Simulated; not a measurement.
**Molecular dynamics, with input and output: CH₅InN₂ (part 2 of 2)**

The same run, continued: CH₅InN₂, SMILES N=[C](N)[InH2]; RKS BLYP/def2-SVP. The geometry comes from this level: PBE0-D4/def2-TZVP.

Geometry of the input (Å):
```
N  -0.4666  1.4889  -0.7900
C  0.1230  0.4604  -0.3161
N  1.4499  0.2730  -0.5869
In -0.8557  -0.9911  0.9948
H  -1.4288  1.5538  -0.4768
H  1.8588  0.8739  -1.2896
H  1.8575  -0.6366  -0.4769
H  -0.0836  -2.4639  1.4668
H  -2.4545  -0.5585  1.4749
```

## Trajectory as extended XYZ, continued
```
9
Properties=species:S:1:pos:R:3:forces:R:3 step=7 time_fs=14.0 energy=-9264.60898 temperature=333.7
N    -0.4981    1.5126   -0.8364   -1.3096   0.4964  -0.7032
C     0.1042    0.5233   -0.3230    1.2988  -1.2764   0.3318
N     1.4571    0.2616   -0.5459    1.0096   0.6933  -1.1893
In   -0.8453   -0.9973    1.0063   -1.3777  -0.0337  -0.4659
H    -1.5419    1.4890   -0.6881    0.8786   0.2507   0.2856
H     1.9115    0.7305   -1.3771   -0.6173  -0.0120   0.7828
H     1.8604   -0.6808   -0.4819   -0.5945   0.0657   0.4222
H    -0.5559   -2.7714    0.8583    0.0113   0.2933   0.3134
H    -2.5415   -0.2089    1.2375    0.7008  -0.4773   0.2225
9
Properties=species:S:1:pos:R:3:forces:R:3 step=8 time_fs=16.0 energy=-9264.56086 temperature=287.3
N    -0.5034    1.5082   -0.8444   -1.4915   1.2016  -1.0101
C     0.1032    0.5397   -0.3295    1.8082  -2.2040   0.8859
N     1.4628    0.2599   -0.5412    0.1604   1.8277  -1.0690
In   -0.8450   -0.9990    1.0075   -1.3214   0.3748  -0.5425
H    -1.5401    1.5254   -0.6661    0.8394   0.1288   0.2245
H     1.9173    0.6977   -1.3672   -0.3939   0.4597   0.2683
H     1.8725   -0.6479   -0.4869   -0.2605  -1.2914   0.6911
H    -0.6371   -2.7376    0.8080    0.1049  -0.0935   0.2966
H    -2.5130   -0.2021    1.2442    0.5545  -0.4036   0.2553
9
Properties=species:S:1:pos:R:3:forces:R:3 step=9 time_fs=18.0 energy=-9264.59707 temperature=319.4
N    -0.5128    1.5071   -0.8551   -0.0628   1.0428  -1.1137
C     0.1079    0.5491   -0.3331    1.6757  -2.2042   1.0582
N     1.4689    0.2632   -0.5394   -0.1855   0.6598  -0.1844
In   -0.8451   -1.0005    1.0085   -1.1024   0.6823  -0.6144
H    -1.5062    1.5668   -0.6355   -0.3685   0.0859   0.3744
H     1.9081    0.6825   -1.3471    0.1887   0.9185  -0.6833
H     1.8746   -0.6646   -0.4655   -0.5721  -0.4825   0.5846
H    -0.7142   -2.7074    0.7691    0.1803  -0.4562   0.2532
H    -2.4633   -0.2109    1.2606    0.2466  -0.2462   0.3253
9
Properties=species:S:1:pos:R:3:forces:R:3 step=10 time_fs=20.0 energy=-9264.65151 temperature=379.2
N    -0.5223    1.5088   -0.8688    0.9769   0.2770  -0.7926
C     0.1180    0.5513   -0.3333    0.9845  -1.4177   0.8537
N     1.4746    0.2684   -0.5381    0.1397  -0.3308  -0.2402
In   -0.8456   -1.0018    1.0093   -0.7170   0.6983  -0.6973
H    -1.4863    1.6115   -0.5906   -0.8093   0.0397   0.4440
H     1.9061    0.7024   -1.3532    0.1792   0.4970  -0.3647
H     1.8547   -0.6997   -0.4217   -0.7886   0.8562   0.1639
H    -0.7844   -2.6947    0.7399    0.2262  -0.6148   0.2077
H    -2.4042   -0.2290    1.2895   -0.1915  -0.0050   0.4256
9
Properties=species:S:1:pos:R:3:forces:R:3 step=11 time_fs=22.0 energy=-9264.68517 temperature=410.3
N    -0.5292    1.5114   -0.8848    0.3911  -0.3899   0.1666
C     0.1313    0.5491   -0.3308    0.1194  -0.3404   0.4847
N     1.4806    0.2726   -0.5374    0.1531   0.3097  -0.9695
In   -0.8463   -1.0028    1.0099   -0.3109   0.3987  -0.7972
H    -1.4975    1.6576   -0.5287    0.4513  -0.2365  -0.0246
H     1.9109    0.7414   -1.3732   -0.1519  -0.3132   0.5914
H     1.8047   -0.7020   -0.3716   -0.2952   0.8060  -0.1699
H    -0.8459   -2.7055    0.7186    0.2512  -0.4782   0.1875
H    -2.3524   -0.2473    1.3347   -0.6079   0.2439   0.5312
9
Properties=species:S:1:pos:R:3:forces:R:3 step=12 time_fs=24.0 energy=-9264.63944 temperature=369.6
N    -0.5350    1.5128   -0.9003    0.2808  -0.9536   1.0416
C     0.1450    0.5457   -0.3268   -0.6517   0.6827   0.0852
N     1.4871    0.2777   -0.5395   -0.5562   1.4992  -1.1043
In   -0.8471   -1.0038    1.0102   -0.1701   0.0399  -0.8527
H    -1.4913    1.6948   -0.4678    1.0757  -0.4460  -0.4385
H     1.9100    0.7683   -1.3705   -0.0707  -0.5957   0.6883
H     1.7434   -0.6735   -0.3280    0.5543  -0.4220  -0.1882
H    -0.8979   -2.7347    0.7045    0.2685  -0.1462   0.1941
H    -2.3239   -0.2563    1.4002   -0.7305   0.3416   0.5744
9
Properties=species:S:1:pos:R:3:forces:R:3 step=13 time_fs=26.0 energy=-9264.62249 temperature=345.5
N    -0.5400    1.5117   -0.9129    1.1540  -1.4857   1.2913
C     0.1565    0.5445   -0.3224   -1.1942   1.3948  -0.2675
N     1.4920    0.2869   -0.5446   -1.2399   0.8638  -0.0427
In   -0.8479   -1.0047    1.0103   -0.4125  -0.1182  -0.7659
H    -1.4440    1.7148   -0.4236    0.4271  -0.3464  -0.3388
H     1.9063    0.7725   -1.3416    0.4816  -0.1368  -0.2725
H     1.7033   -0.6611   -0.2916    0.9453  -0.5837  -0.2861
H    -0.9395   -2.7694    0.6978    0.2795   0.1969   0.2042
H    -2.3233   -0.2523    1.4878   -0.4410   0.2153   0.4781
9
Properties=species:S:1:pos:R:3:forces:R:3 step=14 time_fs=28.0 energy=-9264.60101 temperature=331.8
N    -0.5419    1.5064   -0.9220    2.2740  -1.8243   0.9276
C     0.1643    0.5478   -0.3189   -1.3381   1.5979  -0.5130
N     1.4935    0.2985   -0.5498   -1.2334  -0.9121   1.0376
In   -0.8490   -1.0056    1.0100   -0.8200  -0.0671  -0.5345
H    -1.3803    1.7216   -0.3924   -0.8119  -0.0045   0.1849
H     1.9211    0.7714   -1.3230    0.7844   0.2768  -0.9326
H     1.6994   -0.6711   -0.2662    0.8148   0.5254  -0.6238
H    -0.9705   -2.7966    0.6990    0.2815   0.4297   0.1975
H    -2.3396   -0.2399    1.5936    0.0487  -0.0218   0.2563
9
Properties=species:S:1:pos:R:3:forces:R:3 step=15 time_fs=30.0 energy=-9264.64862 temperature=373.8
N    -0.5374    1.4961   -0.9285    1.7299  -1.3693   0.9992
C     0.1677    0.5562   -0.3171   -1.0312   1.2050  -0.5219
N     1.4916    0.3076   -0.5521   -0.1905  -0.7251   0.0764
In   -0.8502   -1.0066    1.0096   -1.1174   0.0835  -0.2462
H    -1.3477    1.7282   -0.3542   -0.7332   0.0327  -0.0133
H     1.9659    0.7809   -1.3402   -0.0098  -0.2438   0.1327
H     1.7266   -0.6609   -0.2647    0.6143   0.7284  -0.5909
H    -0.9907   -2.8073    0.7077    0.2699   0.5095   0.1668
H    -2.3541   -0.2285    1.7092    0.4679  -0.2209  -0.0028
9
Properties=species:S:1:pos:R:3:forces:R:3 step=16 time_fs=32.0 energy=-9264.67374 temperature=403.7
N    -0.5282    1.4820   -0.9323    0.0869  -0.1979   1.3413
C     0.1678    0.5685   -0.3170   -0.3425   0.2578  -0.1868
N     1.4891    0.3146   -0.5542    0.5644   0.2798  -0.9495
In   -0.8519   -1.0075    1.0092   -1.2120   0.2942   0.0252
H    -1.3432    1.7361   -0.3164    0.1697  -0.2235  -0.7964
H     2.0103    0.7811   -1.3522   -0.6957  -0.4462   0.8270
H     1.7775   -0.6229   -0.2858    0.4793  -0.0644  -0.1491
H    -1.0005   -2.7985    0.7228    0.2429   0.4290   0.1134
H    -2.3506   -0.2254    1.8248    0.7070  -0.3288  -0.2251
9
Properties=species:S:1:pos:R:3:forces:R:3 step=17 time_fs=34.0 energy=-9264.68005 temperature=408.6
N    -0.5188    1.4674   -0.9323   -0.9015   0.9799   0.8906
C     0.1669    0.5817   -0.3174    0.5398  -1.0228   0.4131
N     1.4883    0.3225   -0.5590    0.6392   0.2465  -0.7397
In   -0.8540   -1.0084    1.0087   -1.1332   0.5763   0.2453
H    -1.3322    1.7354   -0.3091    0.2916  -0.2672  -0.9929
H     2.0281    0.7642   -1.3327   -0.5821   0.1278   0.2714
H     1.8466   -0.5873   -0.3126    0.1716  -0.4806   0.2430
H    -1.0011   -2.7733    0.7423    0.2037   0.1971   0.0421
H    -2.3201   -0.2350    1.9317    0.7709  -0.3570  -0.3729
9
Properties=species:S:1:pos:R:3:forces:R:3 step=18 time_fs=36.0 energy=-9264.64701 temperature=376.9
N    -0.5119    1.4555   -0.9299   -0.7486   1.6444  -0.2903
C     0.1676    0.5915   -0.3165    1.2343  -2.1423   0.9879
N     1.4892    0.3310   -0.5658    0.5439  -1.1266   0.4582
In   -0.8564   -1.0090    1.0083   -0.9236   0.8973   0.3920
H    -1.3100    1.7245   -0.3399   -0.5625   0.0195  -0.4038
H     2.0236    0.7522   -1.3027    0.1091   1.0438  -0.9803
H     1.9223   -0.5702   -0.3300   -0.5041   0.1226   0.3058
H    -0.9938   -2.7406    0.7633    0.1606  -0.1410  -0.0412
H    -2.2601   -0.2582    2.0243    0.6907  -0.3177  -0.4282
9
Properties=species:S:1:pos:R:3:forces:R:3 step=19 time_fs=38.0 energy=-9264.65419 temperature=391.4
N    -0.5070    1.4481   -0.9283   -0.1701   1.7209  -1.1061
C     0.1724    0.5945   -0.3125    1.3146  -2.5535   1.2066
N     1.4915    0.3365   -0.5713    1.1574  -1.1231   0.1478
In   -0.8592   -1.0094    1.0080   -0.6009   1.1256   0.4300
H    -1.3093    1.7143   -0.3861   -1.2979   0.2420   0.1754
H     2.0233    0.7802   -1.3102   -0.1636   0.8762  -0.6539
H     1.9788   -0.5483   -0.3358   -0.8502   0.3837   0.3009
H    -0.9804   -2.7132    0.7828    0.1241  -0.4657  -0.1260
H    -2.1736   -0.2936    2.1005    0.4867  -0.2061  -0.3748
9
Properties=species:S:1:pos:R:3:forces:R:3 step=20 time_fs=40.0 energy=-9264.76501 temperature=499.5
N    -0.5026    1.4455   -0.9298   -0.6977   1.6541  -0.4836
C     0.1813    0.5892   -0.3045    0.7101  -2.1422   0.9776
N     1.4971    0.3388   -0.5764    1.4880   0.4025  -1.1220
In   -0.8621   -1.0093    1.0079   -0.1811   1.0876   0.3148
H    -1.3584    1.7134   -0.4256   -0.2636  -0.1575  -0.2389
H     2.0167    0.8417   -1.3428   -0.8506  -0.0537   0.5644
H     2.0026   -0.5117   -0.3301   -0.4801  -0.1671   0.3731
H    -0.9622   -2.7037    0.7974    0.1014  -0.6003  -0.1942
H    -2.0685   -0.3369    2.1624    0.1736  -0.0234  -0.1913
```

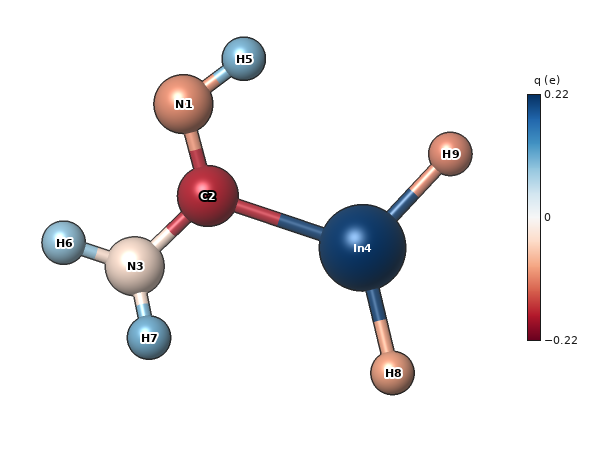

Fig. 1: Mulliken charges, as the colour of each atom (ball-and-stick view, seen on its broad side; atoms are numbered from 1 in the order of the input). By element: N −0.10 to −0.04, C −0.17, In +0.21 and H −0.11 to +0.11 e.

## Results in brief

| quantity | value |
| --- | --- |
| outcome | finished |
| mean temperature over the second half | 390 K |
| trajectory | 20 steps, 40 fs |
| ensemble | nve |
| temperature in the input | 700 K |
| time step | 2 fs |
| potential energy (last step) | −9264.7654 eV |
| SCF solution under orbital rotations (last step) | stable |
| largest force (length of the vector) (last step) | 2.459 eV/Å |
| dipole moment (last step) | 2.29 D |
| hardware | 2 threads of Arm Neoverse V1, 23 GiB of memory available, shared host |
| wall time | 37 s (CPU time 70 s) |
| peak memory | 0.39 GiB |

So short a trajectory is not equilibrated.
